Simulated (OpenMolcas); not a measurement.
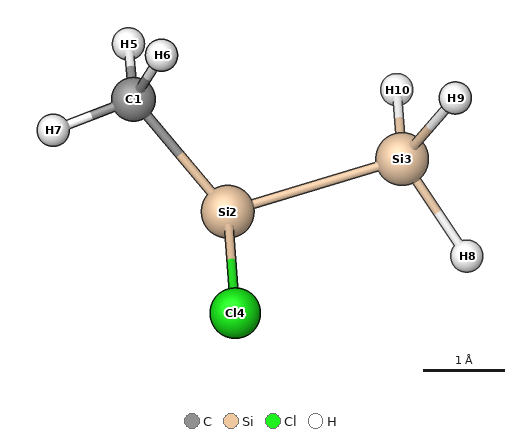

The structure as given in the input (ball-and-stick view, seen at a tilt; atoms are numbered from 1 in the order of the input). Bond lengths as drawn: Cl–Si 2.07 Å, C–H 1.09 Å, C–Si 1.87 Å, H–Si 1.49 Å and Si–Si 2.34 Å.

CH6ClSi2: single-point calculation (part 1 of 2)

System: CH6ClSi2, multiplicity 4.
Method: HF/STO-3G, UHF (OpenMolcas 26.06).

The geometry is that of the parent species in another charge or spin state. The geometry comes from this level: PBE0-D4/def2-TZVP.

The input:
```
>>> EXPORT MOLCAS_PRINT=2

&GATEWAY
 BasLib=$CurrDir
 Coord
 10
 bohr
 C     -1.54504008     2.60007417    -1.43430213
 Si    -0.74341826    -0.84546347    -1.40860185
 Si     2.36877170    -2.02937689     1.49552926
 Cl    -4.01207754    -2.85839974    -0.62360962
 H      0.14872145     3.71557951    -1.82358571
 H     -2.31207991     3.17625167     0.39627557
 H     -2.95099632     3.00863296    -2.88806844
 H      2.81663679    -4.79158956     1.27821075
 H      1.64670734    -1.41899535     4.14813782
 H      4.73981107    -0.65346729     0.86511662
 Basis=STO-3G
 Group=NoSym

&SEWARD

&SCF
 UHF
 Spin=4
 Thresholds=1e-10 1e-07 1e-07 1e-05
 PrOrbitals=1 1
```

Machine: 1 thread of Intel Xeon (Granite Rapids), 64 GiB of memory available, shared host.

Run as:
```bash
export MOLCAS_MEM=1860
pymolcas calc.inp > calc.log
```

The program's output:
```
--- Start Module: gateway ---

                                              &GATEWAY

                       available to each process: 1.9 GB of memory, 1 thread

 Basis Set     1 Label: C.STO-3G
 Basis set is read from library:.
 basistype.tbl is not found

 Basis Set     2 Label: SI.STO-3G
 Basis set is read from library:.
 basistype.tbl is not found

 Basis Set     3 Label: CL.STO-3G
 Basis set is read from library:.
 basistype.tbl is not found

 Basis Set     4 Label: H.STO-3G
 Basis set is read from library:.
 basistype.tbl is not found

++    Symmetry information:
      ---------------------

                    Character Table for C1

                             E
                    a        1  x, y, xy, Rz, z, xz, Ry, yz, Rx, I
--

++    Basis set information:
      ----------------------

      Basis set label: C.STO-3G.........

      Electronic valence basis set:
      ------------------
      Associated Effective Charge   6.000000 au
      Associated Actual Charge      6.000000 au
      Nuclear Model: Point charge

      Shell  nPrim  nBasis  Cartesian Spherical Contaminant
         s       6       2        X
         p       3       1        X

      Basis set label: SI.STO-3G.........

      Electronic valence basis set:
      ------------------
      Associated Effective Charge  14.000000 au
      Associated Actual Charge     14.000000 au
      Nuclear Model: Point charge

      Shell  nPrim  nBasis  Cartesian Spherical Contaminant
         s       9       3        X
         p       6       2        X

      Basis set label: CL.STO-3G.........

      Electronic valence basis set:
      ------------------
      Associated Effective Charge  17.000000 au
      Associated Actual Charge     17.000000 au
      Nuclear Model: Point charge

      Shell  nPrim  nBasis  Cartesian Spherical Contaminant
         s       9       3        X
         p       6       2        X

      Basis set label: H.STO-3G.........

      Electronic valence basis set:
      ------------------
      Associated Effective Charge   1.000000 au
      Associated Actual Charge      1.000000 au
      Nuclear Model: Point charge

      Shell  nPrim  nBasis  Cartesian Spherical Contaminant
         s       3       1        X
--

++    Molecular structure info:
      -------------------------

                    ************************************************
                    **** Cartesian Coordinates / bohr, angstrom ****
                    ************************************************

     Center  Label                x              y              z                     x              y              z
        1      C1              -1.545040       2.600074      -1.434302             -0.817600       1.375900      -0.759000
        2      SI2             -0.743418      -0.845463      -1.408602             -0.393400      -0.447400      -0.745400
        3      SI3              2.368772      -2.029377       1.495529              1.253500      -1.073900       0.791400
        4      CL4             -4.012078      -2.858400      -0.623610             -2.123100      -1.512600      -0.330000
        5      H5               0.148721       3.715580      -1.823586              0.078700       1.966200      -0.965000
        6      H6              -2.312080       3.176252       0.396276             -1.223500       1.680800       0.209700
        7      H7              -2.950996       3.008633      -2.888068             -1.561600       1.592100      -1.528300
        8      H8               2.816637      -4.791590       1.278211              1.490500      -2.535600       0.676400
        9      H9               1.646707      -1.418995       4.148138              0.871400      -0.750900       2.195100
       10      H10              4.739811      -0.653467       0.865117              2.508200      -0.345800       0.457800

                    ***************************************
                    *    InterNuclear Distances / bohr    *
                    ***************************************

               1 C1            2 SI2           3 SI3           4 CL4           5 H5            6 H6
    1 C1       0.000000
    2 SI2      3.537653        0.000000
    3 SI3      6.733027        4.418298        0.000000
    4 CL4      6.044703        3.918196        6.774457        0.000000
    5 H5       2.065120        4.665966        6.996404        7.872064        0.000000
    6 H6       2.066723        4.678939        7.086417        6.351943        3.357708        0.000000
    7 H7       2.063267        4.681483        8.537998        6.377754        3.352782        3.350108
    8 H8       9.001036        5.955238        2.806711        7.347481        9.439854        9.516724
    9 H9       7.583126        6.076100        2.816074        7.540776        8.016814        7.131954
   10 H10      7.441251        5.939062        2.812894        9.147327        6.884460        8.038391

               7 H7            8 H8            9 H9           10 H10
    7 H7       0.000000
    8 H8      10.557791        0.000000
    9 H9       9.500051        4.580350        0.000000
   10 H10      9.308378        4.581845        4.575101        0.000000

                    *******************************************
                    *    InterNuclear Distances / angstrom    *
                    *******************************************

               1 C1            2 SI2           3 SI3           4 CL4           5 H5            6 H6
    1 C1       0.000000
    2 SI2      1.872045        0.000000
    3 SI3      3.562964        2.338062        0.000000
    4 CL4      3.198719        2.073420        3.584888        0.000000
    5 H5       1.092815        2.469123        3.702338        4.165717        0.000000
    6 H6       1.093663        2.475988        3.749970        3.361303        1.776822        0.000000
    7 H7       1.091834        2.477334        4.518114        3.374962        1.774216        1.772801
    8 H8       4.763143        3.151376        1.485248        3.888120        4.995355        5.036034
    9 H9       4.012818        3.215334        1.490202        3.990407        4.242315        3.774067
   10 H10      3.937740        3.142816        1.488520        4.840557        3.643100        4.253733

               7 H7            8 H8            9 H9           10 H10
    7 H7       0.000000
    8 H8       5.586942        0.000000
    9 H9       5.027211        2.423817        0.000000
   10 H10      4.925781        2.424608        2.421039        0.000000

                    **************************************
                    *    Valence Bond Angles / degree    *
                    **************************************
                          Atom centers                 Phi
                      5 H5       1 C1       6 H6       108.71
                      5 H5       1 C1       7 H7       108.61
                      6 H6       1 C1       7 H7       108.42
                      8 H8       3 SI3      9 H9       109.10
                      8 H8       3 SI3     10 H10      109.24
                      9 H9       3 SI3     10 H10      108.74
--

            Nuclear Potential Energy            257.38957497 au

--- Stop Module: gateway /rc=_RC_ALL_IS_WELL_ ---

--- Start Module: seward ---

                                              &SEWARD

                       available to each process: 1.9 GB of memory, 1 thread

               SEWARD will generate:
                  Multipole Moment integrals up to order  2
                  Kinetic Energy integrals
                  Nuclear Attraction integrals (point charge)
                  One-Electron Hamiltonian integrals
                  Velocity integrals
                  Orbital angular momentum around ( -1.0025  -1.3410  -0.3175 )
                  Velocity quadrupole around ( -1.0025  -1.3410  -0.3175 )
                  Two-Electron Repulsion integrals

                   Integrals are discarded if absolute value <: 1.00E-14
                   Integral cutoff threshold is set to       <: 1.00E-16

            Nuclear Potential Energy            257.38957497 au

      Basis set specifications :
      Symmetry species         a
      Basis functions           38

--- Stop Module: seward /rc=_RC_ALL_IS_WELL_ ---

--- Start Module: scf ---

                                                &SCF

                       available to each process: 1.9 GB of memory, 1 thread

++    Input section:
      --------------

      Header of the integral files:

      Cartesian coordinates in angstrom:
      -----------------------------------------------------
      No.  Label        X            Y            Z
      -----------------------------------------------------
       1   C1        -0.81760000   1.37590000  -0.75900000
       2   SI2       -0.39340000  -0.44740000  -0.74540000
       3   SI3        1.25350000  -1.07390000   0.79140000
       4   CL4       -2.12310000  -1.51260000  -0.33000000
       5   H5         0.07870000   1.96620000  -0.96500000
       6   H6        -1.22350000   1.68080000   0.20970000
       7   H7        -1.56160000   1.59210000  -1.52830000
       8   H8         1.49050000  -2.53560000   0.67640000
       9   H9         0.87140000  -0.75090000   2.19510000
      10   H10        2.50820000  -0.34580000   0.45780000
      -----------------------------------------------------
      Nuclear repulsion energy =  257.38957497
--

++    Orbital specifications:
      -----------------------

      Symmetry species               1
                                     a
      Frozen orbitals                0
      Start temperature = 0.500
      End temperature   = 0.010
      Temperature Factor= 0.460
      Deleted orbitals               0
      Total number of orbitals      38
      Number of basis functions     38
--

      Molecular charge                           0.000

++    Optimization specifications:
      ----------------------------

      SCF Algorithm: Conventional USCF
      D(i)-D(i-1) density differences are used
      Number of density matrices in core                 5
      Maximum number of NDDO SCF iterations            400
      Maximum number of HF SCF iterations              400
      Threshold for SCF energy change             1.00E-10
      Threshold for density matrix                1.00E-07
      Threshold for Fock matrix                   1.00E-07
      Threshold for linear dependence             1.00E-09
      Threshold at which DIIS is turned on        1.50E-01
      Maximum depth in the DIIS procedure                5
      Maximum depth in the BFGS Hessian update          30
      Threshold at which QNR/C2DIIS is turned on  7.50E-02
      Threshold for Norm(delta) (QNR/C2DIIS)      1.00E-05
      All orbitals punched on: UHFORB
--

      Input vectors read from INPORB
      Orbital file label: *Guess orbitals

++ Convergence information
                               UHF SCF        iterations: Energy and convergence statistics

Iter     Tot. SCF        One-elec.       Two-elec.     Energy      Max Dij or  Max Fij      DNorm      TNorm      AccCon     Time
         Energy          Energy          Energy        Change      Delta Norm                                                in Sec.

 The total and one-electron energies are shifted by a value of      1000. a.u.

   1   -58.563399713  -986.812996651   670.860021966   0.00E+00    8.75E-02*   5.59E-01*    1.29E+01   1.48E+02   None         0.
   2   -63.260729688 -1000.771702102   680.121397442  -4.70E+00*   2.34E-01*   2.29E-01*    6.89E+00   1.49E+02   EDIIS        0.
   3   -64.460194477  -988.285657861   666.435888411  -1.20E+00*   3.97E-01*   4.12E-01*    5.29E+00   1.48E+02   EDIIS        0.
   4   -65.696165611  -998.866833978   675.781093394  -1.24E+00*   2.95E-01*   3.84E-01*    4.55E+00   1.49E+02   EDIIS        0.
   5   -66.123079561  -994.842429787   671.329775253  -4.27E-01*   4.36E-01*   2.21E-01*    3.00E+00   1.48E+02   EDIIS        0.
   6   -66.336329622  -995.963213268   672.237308673  -2.13E-01*   2.81E-01*   1.12E-01*    2.27E+00   1.49E+02   EDIIS        0.
   7   -66.376690262  -996.315868334   672.549603099  -4.04E-02*   4.12E-02*   4.39E-02*    8.94E-01   1.49E+02   EDIIS        0.
   8   -66.383277977  -995.929751112   672.156898162  -6.59E-03*   5.78E-02*   1.17E-02*    3.72E-01   1.49E+02   EDIIS        0.

       Fermi aufbau procedure completed!
      nOcc(alpha)=   30
      nOcc(beta) =   27
```

Run time: the OpenMolcas run behind this (10 atoms in its input) took 2 s of wall time on one thread of Intel Xeon 6975P-C (Granite Rapids). The machine was shared, so the time is rough.
